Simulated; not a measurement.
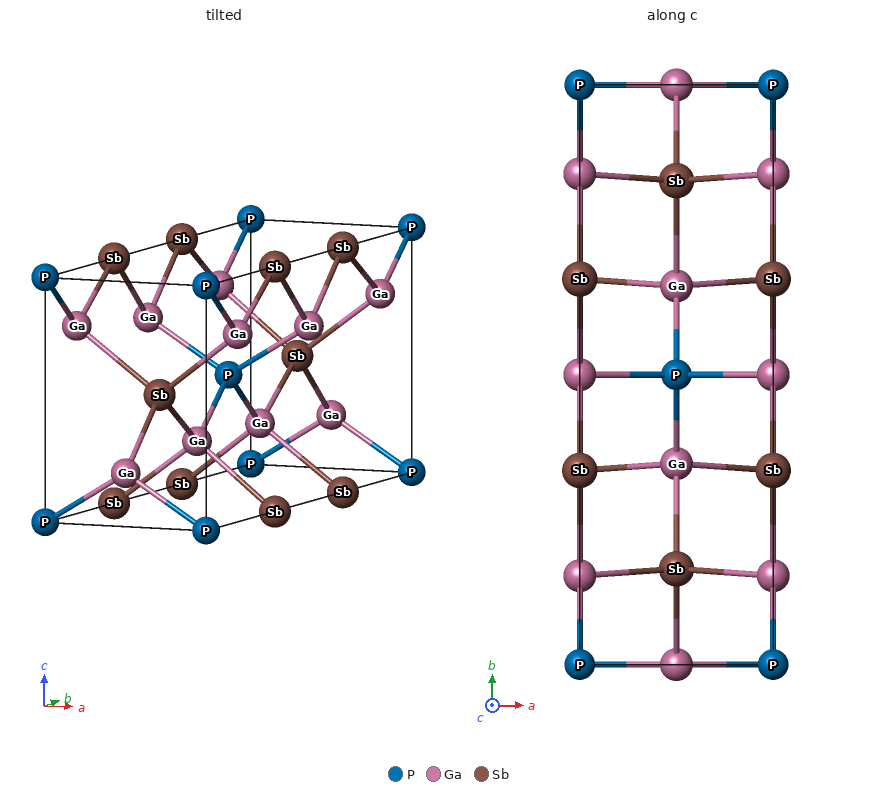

The image is a ball-and-stick drawing of a crystal, viewed slightly off an axis and along the c axis. One conventional unit cell is framed, with atoms on its boundary repeated.

Ga$_{3}$Sb$_{2}$P, space group Imm2 (No. 44), a = 4.177 Å, b = 12.516 Å, c = 5.893 Å, α = 90.00°, β = 90.00°, γ = 90.00°. The model was built from a structure type filled with these elements by a generator (whether the compound takes this form wasn't checked). Earlier steps of the study, as a rule a relaxation of our own, may have changed the cell and positions, so they can lie some per cent off the listed ones. The program was used for an electronic-structure calculation on it.

This one geometry was computed with an electronic-structure code (DFT, plane waves, PAW) at four levels of theory: HSE06, PBE, PBE with spin-orbit coupling and r2SCAN. It was relaxed beforehand with r2SCAN.

Which level gives the highest pressure at this volume, and what does that say about its equilibrium volume?

Highest: PBE (2.1 GPa) and PBE with spin-orbit coupling (2.1 GPa), which points to the largest equilibrium volume. Lowest, with the smallest volume: HSE06 (0.3 GPa) and r2SCAN (0.0 GPa). Levels within 0.5 GPa of each other can't be told apart.

How does the band gap change with the level of theory?

PBE with spin-orbit coupling: a gap of 0.05 eV, direct; PBE: a gap of 0.13 eV, direct; r2SCAN: a gap of 0.52 eV, direct; HSE06: a gap of 0.89 eV, direct.

Collect the results in a table.

| level | cutoff (eV) | k-mesh of the run's cell | gap (eV) | pressure (GPa) |
| --- | --- | --- | --- | --- |
| HSE06 | 420 | 4×4×4 | 0.89 | 0.3 |
| PBE | 420 | 8×8×8 | 0.13 | 2.1 |
| PBE with spin-orbit coupling | 420 | 8×8×8 | 0.05 | 2.1 |
| r2SCAN | 500 | 8×8×8 | 0.52 | 0.0 |

Gaps are taken on the k-mesh, the band path or extra points of each run.

Time and hardware: 4 timed runs behind this (inputs of 6 atoms) needed 35 s to 3.5 min of wall time each, on 4 threads of Arm Neoverse V1. For example: PBE band structure, 35 s; r2SCAN single point, 43 s; HSE06 single point, 3.5 min. Launch command: `dft run input.yaml --threads 4 --pin off --max-ram 6451MiB --backend cpu --events-out ev --progress --plain --runs-dir out`. Each time covers all that its run computed. The hosts were shared, so the times are rough. The program was a development build.
